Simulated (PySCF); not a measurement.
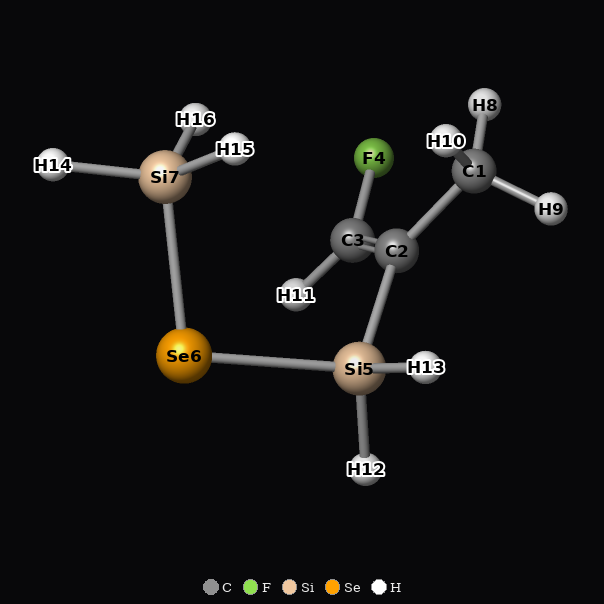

Computed geometry: GFN2-xTB optimisation. No frequency run is at hand to confirm it as a minimum. Properties computed with B3LYP/pcJ-1 (pcSseg-1 on Se) indirect spin-spin coupling, non-relativistic, gas phase (PySCF 2.14.0). Isotopes: 13C, 19F, 1H, 29Si.

Give the spin–spin coupling constants of these pairs, with the number of bonds between them: Si7/H15, Si7/H16, F4/H11, C2/Si7, Si5/H16, Si5/H10, Si5/H9, Si5/H15.

| pair | bonds apart | J (Hz) |
| --- | --- | --- |
| Si7, H15 | 1 | −229.2 |
| Si7, H16 | 1 | −239.7 |
| F4, H11 | 2 | 95.3 |
| C2, Si7 | 3 | −2.2 |
| Si5, H16 | 3 | −1.8 |
| Si5, H10 | 3 | −4.7 |
| Si5, H9 | 3 | −3.1 |
| Si5, H15 | 3 | −1.1 |

Density functionals are unreliable for couplings to fluorine, so those rows may be far off.

The geometry is semi-empirical. Around Se, Si such bond lengths and angles can be off by a tenth of an ångström or more and by several degrees, and values that hang on the shape move with them.

The PySCF run behind this (16 atoms in its input) took 2.2 min of wall time on one thread of Arm Neoverse V2, with a peak memory of 1.4 GiB. The host was shared with other jobs.
